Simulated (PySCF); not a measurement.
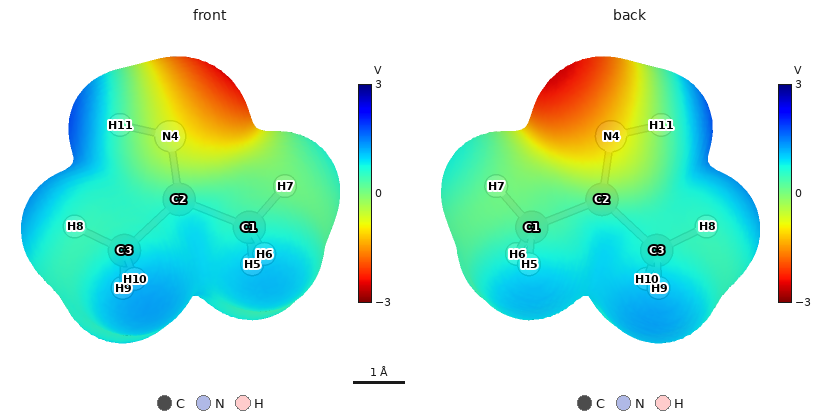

The picture shows: C₃H₇N. The molecular electrostatic potential painted on the density surface at 0.004 e/bohr³, seen from the front and from behind; the colour scale runs from red (negative) to blue (positive).

Geometry: PBE0-D3(BJ)/def2-SVP.

These are results of PBE0/pcSseg-1, SCF density, gas phase, non-relativistic (PySCF 2.14.0), not measurements.

| atom | x (Å) | y (Å) | z (Å) |
| --- | --- | --- | --- |
| C | 1.3000 | -0.5317 | -0.1024 |
| C | 0.1385 | 0.4084 | 0.0511 |
| C | -1.2275 | -0.2255 | 0.0119 |
| N | 0.3657 | 1.6508 | 0.2021 |
| H | 1.2349 | -1.0821 | -1.0552 |
| H | 1.3002 | -1.2855 | 0.7019 |
| H | 2.2403 | 0.0324 | -0.0711 |
| H | -2.0253 | 0.5209 | 0.1344 |
| H | -1.3824 | -0.7531 | -0.9434 |
| H | -1.3268 | -0.9816 | 0.8079 |
| H | -0.5195 | 2.1615 | 0.2937 |

Question: Where is the surface potential most negative and most positive?

Answer: The most negative region (about −2.5 V) lies over N4, the most positive (about +1.7 V) over H11. N4 is a likely acceptor of a hydrogen bond.

Time and hardware: the PBE0/pcSseg-1 NMR shielding run behind this (11 atoms in its input) took 13 s of wall time on one thread of Arm Neoverse N1, with a peak memory of 0.5 GiB. The host was shared with other jobs.
